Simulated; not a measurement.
# SnSe2 (1T): relaxing cell and atoms and single point

The task, for SnSe2 (1T): 3 runs in a chain (relaxing cell and atoms and single point).

Computed with an electronic-structure code (DFT PBE+D3(BJ), scalar-relativistic, plane waves, PAW, unless a step's input says otherwise).

## 1. Starting point

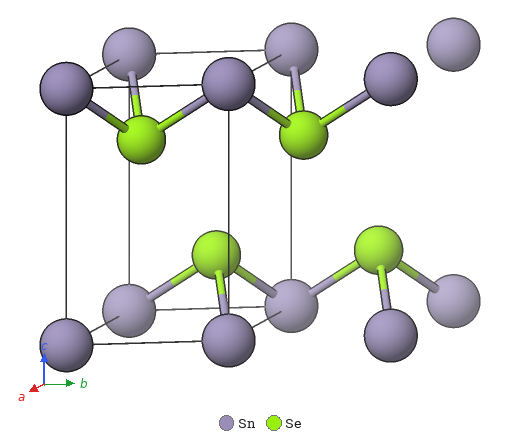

Start, viewed slightly off an axis; tin purple, selenium green. 1×2×1 cells are drawn. Atoms on the faces are drawn again on the opposite ones.

As a file:

```
Sn Se
1.0
     3.50809    0.00000    0.00000
    -1.75404    3.03809    0.00000
     0.00000    0.00000    5.64921
Sn Se
1 2
Cartesian
  0.0000 0.0000 0.0000
  0.0000 2.0254 1.4123
  1.7540 1.0127 4.2369
```

## 2. Relaxing cell and atoms: SnSe2 (1T), no spin, 30 GPa, volume × 0.78

The input, input.yaml:

```yaml
crystal:
  lattice:
    - [3.5080880318, 0.0, 0.0]
    - [-1.7540440159, 3.0380933543, 0.0]
    - [0.0, 0.0, 5.6492091974]
  atoms:
    - { symbol: Sn, position: [0.0, 0.0, 0.0] }
    - { symbol: Se, position: [0.3333333333, 0.6666666667, 0.25] }
    - { symbol: Se, position: [0.6666666667, 0.3333333333, 0.75] }
scf:
  occupations: { method: gaussian, width: 0.05 }
output:
  forces: true
  stress: true
  eigenvalues: true
  write_density: true
  write_potential: true
  elf: true
  volumetric_format: npy
hamiltonian:
  xc: pbe
  dispersion: d3bj
basis:
  ecutwfc: 500
kpoints:
  mp_grid: { grid: [18, 18, 10] }
relax:
  f_tol: 0.002
  max_steps: 60
  cell: { stress_tol: 0.02, p_target: 30 }
```

Command:

```sh
$ dft run input.yaml --threads 4 --pin off --max-ram 10240MiB --backend cpu --events-out ev --progress --plain --runs-dir out
```

The log of the run:

```text
Warning: RAYON_NUM_THREADS=4 ignored (pool sized by the plan → 4); use --threads N
Engine: dft, x86_64-unknown-linux-gnu
Pseudopotentials: kind: paw
Pseudopotential: Sn, paw, valence charge 14, recommended cutoff 420 eV (normal), Sn.paw
Pseudopotential: Se, paw, valence charge 16, recommended cutoff 420 eV (normal), Se.paw
Functional definition: PBE
  parameter kappa = 0.804
  parameter beta = 0.06672455060314922
  exchange = pbe_x(kappa = kappa, mu = beta*pi^2/3)
  correlation = pbe_c(beta = beta)
Crystal: 3 atoms, lattice volume = 60.209 Å³
Basis set: ecut = 500 eV, 1545 PW (Γ), exchange–correlation on 54×54×90 points (8 copies of the dense FFT grid, shifted against one another)
Bands: 28, of which v1, the nominal top of the filled ones, is band 23 counted from 1 (22 counted from 0)
Symmetry: 12 space group operations
Space group: P-3m1 (ITA 164), of the structure as read, at distance tolerance 3.9e-5 Å
k-points: 330 of 3240
Non-local potential: Sn, projectors of the file, l = 0: 2, l = 1: 2, l = 2: 2, l = 3: 2
Non-local potential: Se, projectors of the file, l = 0: 2, l = 1: 2, l = 2: 3, l = 3: 1
PAW form: soft (Blöchl's): semilocal exchange-correlation on the pseudo side does not see the compensation charge
PAW one-centre angular grid: Sn, 590 points (default); XC on 64 Gauss nodes
PAW one-centre angular grid: Se, 590 points (default); XC on 64 Gauss nodes
Initial density: superposition of atomic densities (neutral atoms: chi_scale 0, normalization atom), corrected by the library's trained network
Initial wavefunctions: pseudopotential atomic-orbital guess
Functional: x = pbe(κ = 0.804, μ = 0.2195149727645171), c = pbe(β = 0.06672455060314922)
SCF iter   1: F=—  HF=-16962.654322 eV  |F-HF|=—  |Δ(HF+E_count)|=         —  Δρ=2.28e-3  dr2=3.24e-3  ethr=1.77e-3  ⟨swp⟩=6.5  Hψ=42530  notcnv=0
preconditioner: auto → Resta (q_TF=auto, 2.609 Å⁻¹)  ε∞=2.9  [insulator: Δε(μ)=0.930 eV  Ē_g=17.501 eV  σ=0.050 eV  W_gap=1.00  n_scr=22 (ndim 8)  ℏωp=24.4 eV  f_vac=0.028  D(μ)=0.00/eV (n_scr^D=0)  ε∞_Penn≈2.9]
SCF iter   2: F=—  HF=-16962.653200 eV  |F-HF|=—  |Δ(HF+E_count)|=   1.12e-3  Δρ=1.18e-3  dr2=6.72e-4  ethr=7.03e-6  ⟨swp⟩=2.0  Hψ=18913  notcnv=0  defer=12
SCF iter   3: F=—  HF=-16962.653209 eV  |F-HF|=—  |Δ(HF+E_count)|=   8.97e-6  Δρ=4.07e-4  dr2=9.40e-5  ethr=1.46e-6  ⟨swp⟩=2.0  Hψ=16493  notcnv=0  defer=12
SCF iter   4: F=—  HF=-16962.653207 eV  |F-HF|=—  |Δ(HF+E_count)|=   2.86e-6  Δρ=1.34e-4  dr2=1.03e-5  ethr=2.04e-7  ⟨swp⟩=2.0  Hψ=16500  notcnv=0  defer=12
SCF iter   5: F=—  HF=-16962.653211 eV  |F-HF|=—  |Δ(HF+E_count)|=   4.76e-6  Δρ=3.05e-5  dr2=8.39e-7  ethr=2.23e-8  ⟨swp⟩=3.0  Hψ=16506  notcnv=0  defer=12
SCF iter   6: F=-16962.653212 eV  HF=-16962.653212 eV  |F-HF|=3.16e-8  |Δ(HF+E_count)|=   5.45e-7  Δρ=9.79e-6  dr2=5.97e-8  ethr=2.17e-10  ⟨swp⟩=10.5  Hψ=65126  notcnv=0
SCF 1 converged in 6 iterations: F = -16962.653212 eV  dr2 = 5.97e-8
relax step   1: F+E_penalty+E_count = -16962.65321187 eV  Δ(F+E_penalty+E_count) = +0.000e0 eV  max|allowed force component| = 4.303e0 eV/Å  Δτ_max = 0.0000 Å  P = +36.156 GPa  Ω = 60.209 Å³  (6 SCF iters, dr2 threshold 1.00e-7 eV, accepted)
Crystal: 3 atoms, lattice volume = 59.422 Å³
Basis set: ecut = 500 eV, 1485 PW (Γ), exchange–correlation on 54×54×90 points (8 copies of the dense FFT grid, shifted against one another)
Initial density: handed on by an earlier stage of this run
Initial wavefunctions: those handed on with the density
iter 1 solved again at ethr=2.79e-4 eV; its pass at ethr=3.10e-3 eV (dr2=1.28e-1 eV) is discarded
SCF iter   1: F=—  HF=-16963.539070 eV  |F-HF|=—  |Δ(HF+E_count)|=         —  Δρ=1.45e-2  dr2=1.29e-1  ethr=2.79e-4  ⟨swp⟩=1.0  Hψ=46774  notcnv=0
preconditioner: auto → Kerker (q_TF=auto, 2.614 Å⁻¹)  [metal: Δε(μ)=0.018 eV  Ē_g=17.028 eV  σ=0.050 eV  W_gap=0.20  n_scr=22 (ndim 8)  ℏωp=24.6 eV  f_vac=0.008  D(μ)=0.23/eV (n_scr^D=0)]
SCF iter   2: F=—  HF=-16963.512094 eV  |F-HF|=—  |Δ(HF+E_count)|=   2.70e-2  Δρ=7.96e-3  dr2=4.63e-2  ethr=2.79e-4  ⟨swp⟩=2.0  Hψ=10921  notcnv=0
SCF iter   3: F=—  HF=-16963.501814 eV  |F-HF|=—  |Δ(HF+E_count)|=   1.03e-2  Δρ=1.85e-3  dr2=3.37e-3  ethr=1.01e-4  ⟨swp⟩=2.7  Hψ=18374  notcnv=0
SCF iter   4: F=—  HF=-16963.501299 eV  |F-HF|=—  |Δ(HF+E_count)|=   5.15e-4  Δρ=1.06e-3  dr2=8.06e-4  ethr=7.33e-6  ⟨swp⟩=2.0  Hψ=18463  notcnv=0
SCF iter   5: F=—  HF=-16963.501248 eV  |F-HF|=—  |Δ(HF+E_count)|=   5.13e-5  Δρ=2.80e-4  dr2=1.06e-4  ethr=1.75e-6  ⟨swp⟩=3.0  Hψ=17069  notcnv=0
SCF iter   6: F=—  HF=-16963.501277 eV  |F-HF|=—  |Δ(HF+E_count)|=   2.98e-5  Δρ=9.36e-5  dr2=1.20e-5  ethr=2.31e-7  ⟨swp⟩=2.0  Hψ=11230  notcnv=0
SCF iter   7: F=—  HF=-16963.501278 eV  |F-HF|=—  |Δ(HF+E_count)|=   9.99e-7  Δρ=4.00e-5  dr2=1.61e-6  ethr=2.60e-8  ⟨swp⟩=2.0  Hψ=13516  notcnv=0
SCF iter   8: F=-16963.501279 eV  HF=-16963.501279 eV  |F-HF|=3.38e-8  |Δ(HF+E_count)|=   2.92e-7  Δρ=1.38e-5  dr2=2.15e-7  ethr=6.52e-10  ⟨swp⟩=10.2  Hψ=75154  notcnv=0
SCF 2 converged in 8 iterations: F = -16963.501279 eV  dr2 = 2.15e-7
  Residual-converged pass: ⟨swp⟩=1.0  Hψ=10565  notcnv=0  max |occ|·‖R‖ = 7.1e-9 eV (tolerance 1.0e-8 eV)  dr2=2.15e-7  dr2_onsite=1.66e-8  max |Δocc| = 1.3e-11
relax step   2: F+E_penalty+E_count = -16963.50127865 eV  Δ(F+E_penalty+E_count) = -8.481e-1 eV  max|allowed force component| = 9.276e-1 eV/Å  Δτ_max = 0.1947 Å  P = +23.327 GPa  Ω = 59.422 Å³  energy of the carried Pulay correction = +7.261e-5 eV  (8 SCF iters, dr2 threshold 3.00e-7 eV, accepted)
Crystal: 3 atoms, lattice volume = 54.688 Å³
Basis set: ecut = 500 eV, 1411 PW (Γ), exchange–correlation on 54×54×90 points (8 copies of the dense FFT grid, shifted against one another)
iter 1 solved again at ethr=1.48e-4 eV; its pass at ethr=3.10e-3 eV (dr2=6.81e-2 eV) is discarded
SCF iter   1: F=—  HF=-16962.886137 eV  |F-HF|=—  |Δ(HF+E_count)|=         —  Δρ=8.64e-3  dr2=6.69e-2  ethr=1.48e-4  ⟨swp⟩=1.0  Hψ=48231  notcnv=0
preconditioner: auto → Kerker (q_TF=auto, 2.651 Å⁻¹)  [metal: Δε(μ)=0.009 eV  Ē_g=17.261 eV  σ=0.050 eV  W_gap=0.10  n_scr=22 (ndim 8)  ℏωp=25.6 eV  f_vac=0.000  D(μ)=0.65/eV (n_scr^D=2)]
SCF iter   2: F=—  HF=-16962.874469 eV  |F-HF|=—  |Δ(HF+E_count)|=   1.17e-2  Δρ=4.77e-3  dr2=2.40e-2  ethr=1.45e-4  ⟨swp⟩=2.0  Hψ=10895  notcnv=0
SCF iter   3: F=—  HF=-16962.869903 eV  |F-HF|=—  |Δ(HF+E_count)|=   4.57e-3  Δρ=1.05e-3  dr2=1.39e-3  ethr=5.22e-5  ⟨swp⟩=2.2  Hψ=13499  notcnv=0
SCF iter   4: F=—  HF=-16962.869853 eV  |F-HF|=—  |Δ(HF+E_count)|=   5.00e-5  Δρ=5.13e-4  dr2=2.21e-4  ethr=3.02e-6  ⟨swp⟩=2.0  Hψ=17385  notcnv=0
SCF iter   5: F=—  HF=-16962.869803 eV  |F-HF|=—  |Δ(HF+E_count)|=   4.96e-5  Δρ=1.77e-4  dr2=4.52e-5  ethr=4.81e-7  ⟨swp⟩=2.0  Hψ=16835  notcnv=0
SCF iter   6: F=—  HF=-16962.869806 eV  |F-HF|=—  |Δ(HF+E_count)|=   3.02e-6  Δρ=9.09e-5  dr2=7.46e-6  ethr=9.82e-8  ⟨swp⟩=2.0  Hψ=16834  notcnv=0
SCF iter   7: F=—  HF=-16962.869807 eV  |F-HF|=—  |Δ(HF+E_count)|=   1.20e-6  Δρ=2.07e-5  dr2=3.75e-7  ethr=1.62e-8  ⟨swp⟩=2.0  Hψ=11882  notcnv=0
SCF iter   8: F=-16962.869807 eV  HF=-16962.869807 eV  |F-HF|=9.15e-9  |Δ(HF+E_count)|=   1.39e-7  Δρ=7.08e-6  dr2=3.80e-8  ethr=6.52e-10  ⟨swp⟩=9.9  Hψ=61956  notcnv=0
SCF 3 converged in 8 iterations: F = -16962.869807 eV  dr2 = 3.80e-8
relax step   3: F+E_penalty+E_count = -16962.86980750 eV  Δ(F+E_penalty+E_count) = +6.315e-1 eV  max|allowed force component| = 5.109e-1 eV/Å  Δτ_max = 0.1073 Å  P = +33.377 GPa  Ω = 54.688 Å³  energy of the carried Pulay correction = +5.306e-4 eV  (8 SCF iters, dr2 threshold 3.00e-7 eV, accepted)
[... 10 lines left out ...]
relax step   4: F+E_penalty+E_count = -16962.96643362 eV  Δ(F+E_penalty+E_count) = -9.663e-2 eV  max|allowed force component| = 7.136e-2 eV/Å  Δτ_max = 0.0414 Å  P = +32.183 GPa  Ω = 54.960 Å³  energy of the carried Pulay correction = +5.033e-4 eV  (6 SCF iters, dr2 threshold 3.00e-7 eV, accepted)
[... 11 lines left out ...]
relax step   5: F+E_penalty+E_count = -16963.10181131 eV  Δ(F+E_penalty+E_count) = -1.354e-1 eV  max|allowed force component| = 5.655e-2 eV/Å  Δτ_max = 0.0064 Å  P = +29.739 GPa  Ω = 55.660 Å³  energy of the carried Pulay correction = +4.335e-4 eV  (6 SCF iters, dr2 threshold 3.00e-7 eV, accepted)
[... 10 lines left out ...]
relax step   6: F+E_penalty+E_count = -16963.07853674 eV  Δ(F+E_penalty+E_count) = +2.327e-2 eV  max|allowed force component| = 8.179e-3 eV/Å  Δτ_max = 0.0039 Å  P = +29.977 GPa  Ω = 55.533 Å³  energy of the carried Pulay correction = +4.461e-4 eV  (5 SCF iters, dr2 threshold 3.00e-7 eV, accepted)
[... 9 lines left out ...]
relax step   7: F+E_penalty+E_count = -16963.07596438 eV  Δ(F+E_penalty+E_count) = +2.572e-3 eV  max|allowed force component| = 5.005e-4 eV/Å  Δτ_max = 0.0007 Å  P = +30.001 GPa  Ω = 55.519 Å³  energy of the carried Pulay correction = +4.475e-4 eV  (5 SCF iters, dr2 threshold 4.18e-9 eV, accepted)
Basis set: ecut = 500 eV, 1411 PW (Γ), exchange–correlation on 54×54×80 points (8 copies of the dense FFT grid, shifted against one another)
Initial wavefunctions: pseudopotential atomic-orbital guess (no wavefunctions were taken with the density)
iter 1 solved again at ethr=1.23e-7 eV; its pass at ethr=3.10e-3 eV (dr2=5.65e-5 eV) is discarded
SCF iter   1: F=—  HF=-16963.075689 eV  |F-HF|=—  |Δ(HF+E_count)|=         —  Δρ=3.64e-5  dr2=5.36e-8  ethr=1.23e-7  ⟨swp⟩=2.9  Hψ=64268  notcnv=0
SCF iter   2: F=—  HF=-16963.075686 eV  |F-HF|=—  |Δ(HF+E_count)|=   3.70e-6  Δρ=1.94e-5  dr2=1.65e-8  ethr=1.17e-10  ⟨swp⟩=2.7  Hψ=15563  notcnv=0
SCF iter   3: F=—  HF=-16963.075686 eV  |F-HF|=—  |Δ(HF+E_count)|=   3.76e-7  Δρ=9.76e-7  dr2=4.59e-10  ethr=3.58e-11  ⟨swp⟩=2.0  Hψ=13501  notcnv=0
SCF iter   4: F=—  HF=-16963.075686 eV  |F-HF|=—  |Δ(HF+E_count)|=  1.06e-10  Δρ=4.37e-7  dr2=1.78e-10  ethr=1.00e-12  ⟨swp⟩=2.0  Hψ=16769  notcnv=0
SCF iter   5: F=—  HF=-16963.075686 eV  |F-HF|=—  |Δ(HF+E_count)|=  9.09e-11  Δρ=1.73e-7  dr2=3.66e-11  ethr=1.00e-12  ⟨swp⟩=1.7  Hψ=14327  notcnv=0
SCF iter   6: F=—  HF=-16963.075686 eV  |F-HF|=—  |Δ(HF+E_count)|=  3.64e-12  Δρ=9.49e-8  dr2=6.23e-12  ethr=1.00e-12  ⟨swp⟩=1.0  Hψ=9240  notcnv=0
SCF iter   7: F=-16963.075686 eV  HF=-16963.075686 eV  |F-HF|=0.00e0  |Δ(HF+E_count)|=    0.00e0  Δρ=1.64e-8  dr2=1.66e-13  ethr=1.00e-12  ⟨swp⟩=5.2  Hψ=35911  notcnv=0
SCF 8 converged in 7 iterations: F = -16963.075686 eV  dr2 = 1.66e-13
relax step   8: F+E_penalty+E_count = -16963.07568601 eV  Δ(F+E_penalty+E_count) = +2.784e-4 eV  max|allowed force component| = 4.771e-4 eV/Å  Δτ_max = 0.0000 Å  P = +29.997 GPa  Ω = 55.519 Å³  stress off target by 6.27e-3 GPa  SCF on the basis re-selected at this cell (its energy is not comparable with the rows above)  (7 SCF iters)
basis re-selected at this cell: Δ(F+E_penalty+E_count) = +2.784e-4 eV, ΔP = -0.004 GPa vs the last step (what re-selecting the basis moved, of the pressure what is left beyond the Pulay correction that the steps carried, after the strain that the cell walked since its last selection, with what the two solves' SCF thresholds leave and, on support functions, any second-order correction that the steps lacked; it is no measure of the basis error at this ecutwfc). The dense FFT grid was sized anew with the basis: this SCF ran on 27×27×40 points, the steps before it on 27×27×45, so part of this shift can come from that change (see relax.cell in the input reference). This SCF's stress stands 6.27e-3 GPa from its target on what of the cell is left free (relax.cell.stress_tol is 2.00e-2 GPa) and its largest allowed force component is 4.77e-4 eV/Å (relax.f_tol is 2.00e-3 eV/Å): within both
SCF converged after 7 iterations
Free energy (F): -16963.075686 eV
Harris-Foulkes:  -16963.075686 eV  (|F-HF|=0.00e0)
Internal energy: -16963.074967 eV  (E = F + TS)
E sigma→0 (E₀):  -16963.075326 eV
Entropy (-TS):   -0.000719 eV (-0.240 meV/atom)
Fermi energy:    14.592889 eV
--- Per-component energies (eV) ---
  E_band       = -619.942987
  E_kinetic    = 438.594124
  E_local      = -4694.697133  (includes V_loc(G=0)·N_el)
  E_nonlocal   = -1222.041533
  E_hartree    = 2540.464524
  E_xc         = -596.640852
  E_vxc        = -300.410214  (∫ρ·V_xc dr)
  E_paw        = -7962.377659  (= ΣΔE_a)
  E_vpaw       = 77.683127  (= ΣTr[D̂ρ^β])
  E_aug_tail   = -0.000412  (compensation charges beyond the density's cutoff)
  E_ewald      = -5464.849502
  E_disp       = -1.526523  (pairwise vdW)
  E_smearing   = -0.000719  (= −TS)
  E_closure    = 0.000000  (closes the sum)
  Σ components = -16963.075686   (vs F -16963.075686, Δ=0.00e0)
--- Forces (eV/Å), atoms counted from 1 ---
  atom   1  Sn    -0.00000000    -0.00000000     0.00000000
  atom   2  Se     0.00000000    -0.00000000     0.00047709
  atom   3  Se    -0.00000000     0.00000000    -0.00047709
  max |Σ_I F_I| component: 9.25e-18 eV/Å
--- Stress (GPa, compression-positive) ---
       29.998348       0.000000       0.000000
        0.000000      29.998348      -0.000000
        0.000000      -0.000000      29.993727
  P = ⅓ Tr σ = 29.9968 GPa (299.968 kbar)
--- Band table (eV; the first three rows and the last of 330) ---
  k-point 0: bands = ["-33.5119", "-33.5086", "-33.5086", "-33.5065", "-33.4949", "-33.4949", "-33.4689", "-33.4689", "-33.4683", "-33.4683", "-7.5329", "-7.5329", "-7.4783", "-7.4373", "-7.4373", "-2.2671", "1.2630", "5.3571", "12.7808", "12.7808", "13.4655", "13.4655", "14.4098", "16.0971", "17.7395", "19.5306", "19.5306", "21.9971"]
  k-point 1: bands = ["-33.5119", "-33.5086", "-33.5086", "-33.5065", "-33.4950", "-33.4950", "-33.4689", "-33.4689", "-33.4683", "-33.4683", "-7.5329", "-7.5329", "-7.4780", "-7.4373", "-7.4373", "-2.2178", "1.0673", "5.6347", "12.7451", "12.7451", "13.5347", "13.5347", "13.9933", "16.3012", "17.8607", "19.3763", "19.3763", "21.6976"]
  k-point 2: bands = ["-33.5120", "-33.5085", "-33.5085", "-33.5064", "-33.4951", "-33.4951", "-33.4689", "-33.4689", "-33.4682", "-33.4682", "-7.5328", "-7.5328", "-7.4771", "-7.4374", "-7.4374", "-2.0708", "0.5999", "6.3455", "12.6723", "12.6723", "13.0883", "13.6995", "13.6995", "16.6518", "18.1474", "19.0138", "19.0138", "21.0383"]
  k-point 329: bands = ["-33.5099", "-33.5093", "-33.5093", "-33.5006", "-33.5006", "-33.4934", "-33.4704", "-33.4680", "-33.4680", "-33.4658", "-7.5784", "-7.5784", "-7.4381", "-7.4381", "-7.4045", "1.2007", "1.2007", "6.1209", "7.5455", "7.5455", "7.9647", "14.4371", "14.4371", "17.7993", "17.8274", "17.8274", "19.2789", "22.6861"]
--- Relaxed structure (7 steps of the walk, 7 accepted, 1 SCFs on fresh bases) ---
  F+E_penalty+E_count = -16963.07568601 eV   max|allowed force component| = 4.771e-4 eV/Å   (the final SCF, on the basis selected at the relaxed cell)
  cell:  # Å, volume = 55.5195 Å³
    - [3.526677868182519, 3.564351248457285e-33, -3.700321282771416e-17]
    - [-1.7633389340912595, 3.0541926248104097, 9.250803206928543e-18]
    - [-5.958769801187893e-17, -1.720148674377421e-17, 5.154461612587937]
  atoms:
    - { symbol: Sn, position: [2.1525068049682745e-34, -3.3809449454902735e-34, 5.934729841099874e-67] }
    - { symbol: Se, position: [0.33333333333333337, 0.6666666666666667, 0.3104690313887679] }
    - { symbol: Se, position: [0.6666666666666666, 0.33333333333333337, 0.689530968611232] }
```

Wall time 45 s (4 threads of Intel Xeon 6975P-C (Granite Rapids), shared host); peak memory 0.89 GiB.

Step by step:

```
step  energy from step 1 (eV/cell)  largest force component (eV/Å)  pressure (GPa)  volume (Å³)
   1                        0.0000                          4.3026           36.16        60.21
   2                       -0.8481                          0.9276           23.33        59.42
   3                       -0.2166                          0.5109           33.38        54.69
   4                       -0.3132                          0.0714           32.18        54.96
   5                       -0.4486                          0.0565           29.74        55.66
   6                       -0.4253                          0.0082           29.98        55.53
   7                       -0.4228                          0.0005           30.00        55.52
   8                       -0.4225                          0.0005           30.00        55.52
```

Step 1 is the start. Step 8 repeats the geometry before it on a plane-wave basis chosen anew for that cell, so its energy need not be comparable with the rows above.

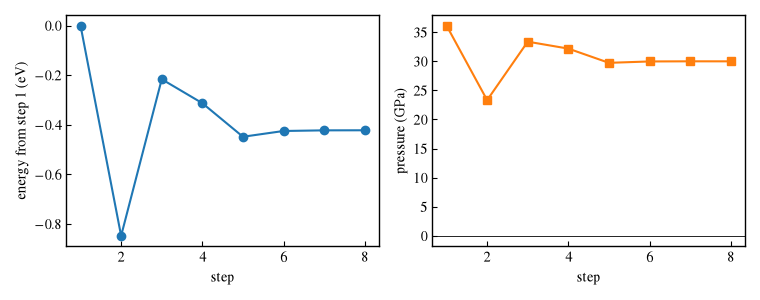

Energy and pressure along the relaxation.

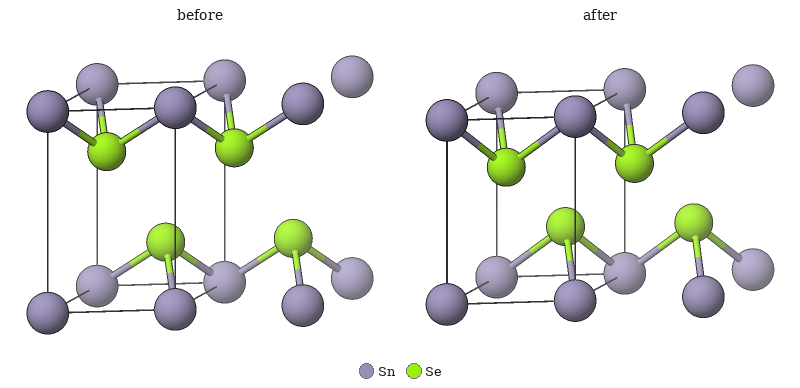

Before and after, at one scale.

«Before» is this run's own start.

|  | before | after | change |
| --- | --- | --- | --- |
| a (Å) | 3.508 | 3.527 | +0.5 % |
| b (Å) | 3.508 | 3.527 | +0.5 % |
| c (Å) | 5.649 | 5.154 | -8.8 % |
| volume (Å³/atom) | 20.07 | 18.51 | -7.8 % |
| shortest distance (Å) | 2.469 | 2.590 | +4.9 % |
| space group (0.01 Å) | P-3m1 | P-3m1 | same |

The run keeps the 12 symmetry operations of the start, so it could not have lowered the symmetry.

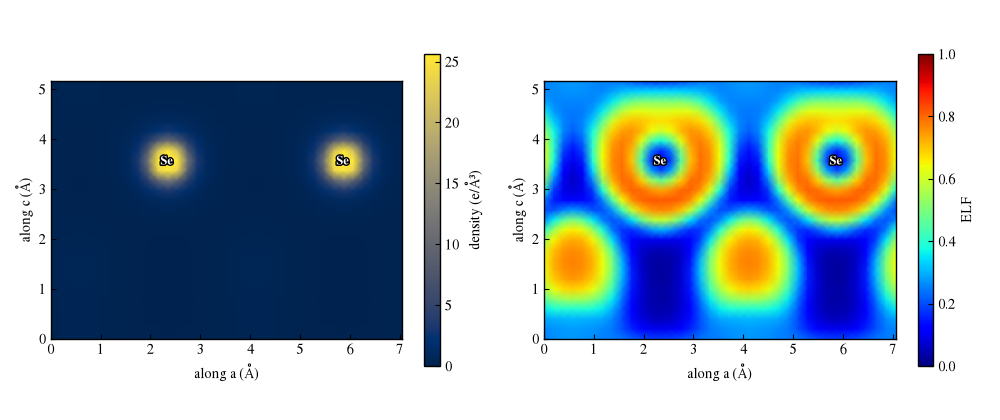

Density (left) and ELF (right) in a lattice plane of the grid's cell (edges 3.53 and 5.15 Å, at 0.333 of the third edge), which holds Se. Only atoms in the plane are labelled; the density scale stops at 25.62 e/Å³. Both are smooth fields of the valence electrons: close to the nuclei they are not physical.

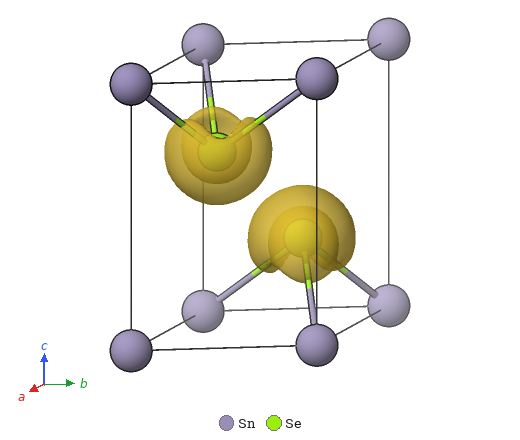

Surface of ELF = 0.75, drawn in one cell.

The highest ELF values outside the cores: 0.81 beside Se, off the lines to its neighbours, 0.8 Å from Se; 0.81 in the shell around Se, 0.8 Å from Se.

(Continued in part 2 of 2.)
